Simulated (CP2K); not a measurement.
# C4H6 (Bicyclo[1.1.0]butane) at HF/STO-3G

Aim: the vertical ionisation energy of C4H6 (Bicyclo[1.1.0]butane) at HF/STO-3G, from 2 runs. 

The results are computed with CP2K 2026.2.

3 further runs of the same task are left out: 3 that didn't finish.

## 1. Starting point

C4H6: 10 atoms, total charge 0, spin state singlet. As SMILES, `C1C2CC12`. The shape is that of a PBE0-D4/def2-TZVP optimisation.

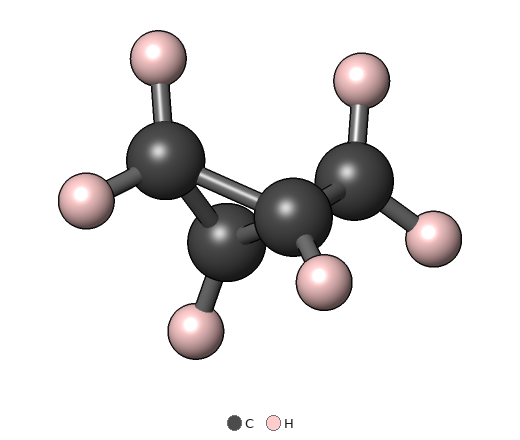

Viewed from a chosen angle; carbon dark grey, hydrogen pink.

## 2. The energy at HF/STO-3G

File molecule.inp:

```
&FORCE_EVAL
  METHOD QS
  &DFT
    BASIS_SET_FILE_NAME ./sto_3g.basis
    POTENTIAL_FILE_NAME POTENTIAL
    &QS
      METHOD GAPW
      EPS_DEFAULT 1.0E-10
    &END QS
    &MGRID
      CUTOFF 280
      REL_CUTOFF 50
      NGRIDS 4
    &END MGRID
    # cluster boundary conditions
    &POISSON
      PERIODIC NONE
      POISSON_SOLVER MULTIPOLE
    &END POISSON
    # self-consistent field
    &SCF
      SCF_GUESS ATOMIC
      EPS_SCF 1.0E-07
      MAX_SCF 100
      ADDED_MOS 10
      &DIAGONALIZATION
        ALGORITHM STANDARD
      &END DIAGONALIZATION
      &MIXING
        METHOD DIRECT_P_MIXING
        ALPHA 0.4
      &END MIXING
    &END SCF
    &XC
      &XC_FUNCTIONAL NONE
      &END XC_FUNCTIONAL
      # exact exchange
      &HF
        FRACTION 1
        &SCREENING
          EPS_SCHWARZ 1.0E-10
        &END SCREENING
        &MEMORY
          MAX_MEMORY 1050
        &END MEMORY
      &END HF
    &END XC
    # extra output
    &PRINT
      &MOMENTS
        PERIODIC F
        REFERENCE COM
        MAX_MOMENT 1
      &END MOMENTS
      &MO ON
        ENERGIES T
        OCCUPATION_NUMBERS T
        NDIGITS 6
        &EACH
          QS_SCF 0
        &END EACH
        ADD_LAST NUMERIC
      &END MO
      &LOWDIN ON
      &END LOWDIN
      &HIRSHFELD OFF
      &END HIRSHFELD
      &MO_MOLDEN ON
        NDIGITS 8
      &END MO_MOLDEN
    &END PRINT
  &END DFT
  &SUBSYS
    &CELL
      ABC 9.7 10.1 10.4
      PERIODIC NONE
    &END CELL
    &COORD
      C     -0.500360     0.926240    -0.506260
      C     -0.480080    -0.553570    -0.339790
      C      0.234320    -0.614330     0.965540
      C      0.762290     0.222750    -0.147350
      H     -0.581140     1.306650    -1.520300
      H     -0.999060     1.537560     0.247130
      H     -0.700790    -1.335320    -1.047900
      H     -0.206710    -0.123920     1.834450
      H      0.771970    -1.530770     1.190450
      H      1.699560     0.164700    -0.675970
    &END COORD
    &TOPOLOGY
      &CENTER_COORDINATES
      &END CENTER_COORDINATES
    &END TOPOLOGY
    &KIND C
      BASIS_SET STO-3G
      POTENTIAL ALL
      LEBEDEV_GRID 194
      RADIAL_GRID 100
    &END KIND
    &KIND H
      BASIS_SET STO-3G
      POTENTIAL ALL
      LEBEDEV_GRID 194
      RADIAL_GRID 100
    &END KIND
  &END SUBSYS
&END FORCE_EVAL

&GLOBAL
  PROJECT_NAME molecule
  RUN_TYPE ENERGY
  PRINT_LEVEL MEDIUM
&END GLOBAL
```

Command:

```
$ OMP_NUM_THREADS=1 cp2k.psmp -i molecule.inp -o molecule.out
```

Standard output:

```text
CP2K| version string:                                       CP2K version 2026.2
[...]
 GLOBAL| Method name                                                        CP2K
[...]
 GLOBAL| Run type                                                         ENERGY
[...]
 DFT| Spin restricted Kohn-Sham (RKS) calculation                            RKS
 DFT| Multiplicity                                                             1
[...]
 DFT| Charge                                                                   0
[...]
 QS| Method:                                                                GAPW
[...]
 QS| Density cutoff [a.u.]:                                                140.0
[...]
 QS| Relative density cutoff [a.u.]:                                        25.0
[...]
                             - Atoms:                                         10
[...]
                             - Spherical basis functions:                     26
[...]
 Number of electrons:                                                         30
[...]
     1 P_Mix/Diag. 0.40E+00    0.5     1.13633571      -153.0372103313 -1.53E+02
[...]
    15 DIIS/Diag.  0.31E-07    0.3     0.00000002      -153.0016367613 -2.84E-13
  *** SCF run converged in    15 steps ***
[...]
  Overlap energy of the core charge distribution:               0.00000686338695
  Self energy of the core charge distribution:               -124.91383022942121
  Core Hamiltonian energy:                                    -24.35393693431602
  Hartree energy:                                              52.54642688376241
  Exchange-correlation energy:                                  0.00000000000000
  Hartree-Fock Exchange energy:                               -22.93488323630235
[...]
                     Mulliken Population Analysis
 #  Atom  Element  Kind  Atomic population                           Net charge
       1     C        1          6.102275                             -0.102275
       2     C        1          6.105824                             -0.105824
       3     C        1          6.102227                             -0.102227
       4     C        1          6.105785                             -0.105785
       5     H        2          0.930503                              0.069497
       6     H        2          0.938908                              0.061092
       7     H        2          0.922627                              0.077373
       8     H        2          0.939001                              0.060999
       9     H        2          0.930372                              0.069628
      10     H        2          0.922479                              0.077521
 # Total charge                             30.000000                 -0.000000
[...]
  Dipole moment [Debye]
    X=  0.2835540E+00 Y= -0.3312926E+00 Z= -0.4870274E+00  Total=      0.6537227
 ENERGY| Total FORCE_EVAL ( QS ) energy [hartree]           -153.001636761264763
[...]
```

Wall time 5.1 s (1 thread of Arm Neoverse V1, shared host); peak memory 0.53 GiB.

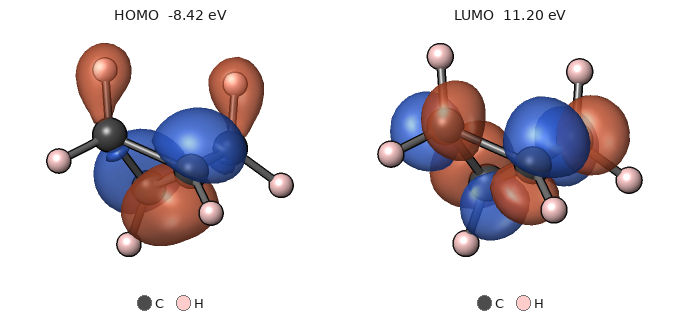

Frontier orbitals of this run, surfaces at ±0.2 Å^-3/2.

## 3. The doublet cation

File run.inp:

```
&GLOBAL
  PROJECT_NAME run
  RUN_TYPE ENERGY
  PRINT_LEVEL MEDIUM
&END GLOBAL

&FORCE_EVAL
  METHOD Quickstep
  &DFT
    BASIS_SET_FILE_NAME ./sto_3g.basis
    POTENTIAL_FILE_NAME POTENTIAL
    CHARGE 1
    MULTIPLICITY 2
    SPIN_POLARIZED T
    &QS
      METHOD GAPW
      EPS_DEFAULT 1.0E-10
    &END QS
    &MGRID
      CUTOFF 280
      REL_CUTOFF 50
      NGRIDS 4
    &END MGRID
    &POISSON
      PERIODIC NONE
      POISSON_SOLVER MULTIPOLE
    &END POISSON
    &SCF
      SCF_GUESS ATOMIC
      EPS_SCF 1.0E-07
      MAX_SCF 150
      ADDED_MOS 5
      &DIAGONALIZATION
        ALGORITHM STANDARD
      &END DIAGONALIZATION
      &MIXING
        METHOD DIRECT_P_MIXING
        ALPHA 0.4
      &END MIXING
    &END SCF
    &XC
      &XC_FUNCTIONAL NONE
      &END XC_FUNCTIONAL
      &HF
        FRACTION 1
        &SCREENING
          EPS_SCHWARZ 1.0E-10
        &END SCREENING
        &MEMORY
          MAX_MEMORY 1050
        &END MEMORY
      &END HF
    &END XC
    &PRINT
      &MOMENTS
        PERIODIC F
        REFERENCE COM
        MAX_MOMENT 1
      &END MOMENTS
      &MO ON
        ENERGIES T
        OCCUPATION_NUMBERS T
        NDIGITS 6
        &EACH
          QS_SCF 0
        &END EACH
        ADD_LAST NUMERIC
      &END MO
      &LOWDIN ON
      &END LOWDIN
      &HIRSHFELD OFF
      &END HIRSHFELD
      &MO_MOLDEN ON
        NDIGITS 8
      &END MO_MOLDEN
    &END PRINT
  &END DFT
  &SUBSYS
    &CELL
      ABC 9.7 10.1 10.4
      PERIODIC NONE
    &END CELL
    &COORD
      C     -0.500360     0.926240    -0.506260
      C     -0.480080    -0.553570    -0.339790
      C      0.234320    -0.614330     0.965540
      C      0.762290     0.222750    -0.147350
      H     -0.581140     1.306650    -1.520300
      H     -0.999060     1.537560     0.247130
      H     -0.700790    -1.335320    -1.047900
      H     -0.206710    -0.123920     1.834450
      H      0.771970    -1.530770     1.190450
      H      1.699560     0.164700    -0.675970
    &END COORD
    &TOPOLOGY
      &CENTER_COORDINATES
      &END CENTER_COORDINATES
    &END TOPOLOGY
    &KIND C
      BASIS_SET STO-3G
      POTENTIAL ALL
      LEBEDEV_GRID 194
      RADIAL_GRID 100
    &END KIND
    &KIND H
      BASIS_SET STO-3G
      POTENTIAL ALL
      LEBEDEV_GRID 194
      RADIAL_GRID 100
    &END KIND
  &END SUBSYS
&END FORCE_EVAL
```

Command:

```
$ OMP_NUM_THREADS=1 cp2k.psmp -i run.inp -o run.out
```

Standard output, shortened:

```text
CP2K| version string:                                       CP2K version 2026.2
[...]
 GLOBAL| Method name                                                        CP2K
[...]
 GLOBAL| Run type                                                         ENERGY
[...]
 DFT| Spin unrestricted (spin-polarized) Kohn-Sham calculation               UKS
 DFT| Multiplicity                                                             2
[...]
 DFT| Charge                                                                   1
[...]
 QS| Method:                                                                GAPW
[...]
 QS| Density cutoff [a.u.]:                                                140.0
[...]
 QS| Relative density cutoff [a.u.]:                                        25.0
[...]
                             - Atoms:                                         10
[...]
                             - Spherical basis functions:                     26
[...]
 Number of electrons:                                                         15
[...]
     1 P_Mix/Diag. 0.40E+00    0.6     0.51094045      -149.4928215966 -1.49E+02
[...]
    22 DIIS/Diag.  0.72E-07    0.4     0.00000004      -152.7377361584 -2.22E-12
  *** SCF run converged in    22 steps ***
[...]
  Overlap energy of the core charge distribution:               0.00000686338695
  Self energy of the core charge distribution:               -124.91383022942121
  Core Hamiltonian energy:                                    -25.20317929901025
  Hartree energy:                                              53.29488923080422
  Exchange-correlation energy:                                  0.00000000000000
  Hartree-Fock Exchange energy:                               -22.53586069994983
[...]
  Ideal and single determinant S**2 :                    0.750000       0.796246
[...]
                     Mulliken Population Analysis
 #  Atom  Element  Kind  Atomic population (alpha,beta) Net charge  Spin moment
       1     C        1         2.937944     3.140342    -0.078286    -0.202398
       2     C        1         3.300804     2.660253     0.038942     0.640551
[...]
  Dipole moment [Debye]
    X=  0.2908168E+00 Y= -0.3409579E+00 Z= -0.5016489E+00  Total=      0.6726651
 ENERGY| Total FORCE_EVAL ( QS ) energy [hartree]           -152.737736158439361
[...]
```

Run time: 11 s. Hardware: 1 thread of Arm Neoverse V1, shared host; peak memory 0.55 GiB.

## 4. Outcome

Level: HF/STO-3G.

```
                                          quantity          value
                        singlet C4H6: total energy  -153.00164 Eh
                       singlet C4H6: dipole moment         0.65 D
                         singlet C4H6: HOMO energy       -8.42 eV
                         singlet C4H6: LUMO energy       11.20 eV
                       singlet C4H6: HOMO–LUMO gap       19.62 eV
                      doublet cation: total energy  -152.73774 Eh
doublet cation: HOMO energy (highest over α and β)      -18.48 eV
 doublet cation: LUMO energy (lowest over α and β)       -5.90 eV
                              doublet cation: ⟨S²⟩          0.796
vertical ionisation energy (to the doublet cation)       7.181 eV
```

**Reading.** The vertical ionisation energy comes to 7.18 eV (693 kJ/mol). −ε(HOMO) before ionisation, 8.42 eV, is 1.24 eV above this ionisation energy. In a minimal basis such a difference can be off by several eV, whatever the method.
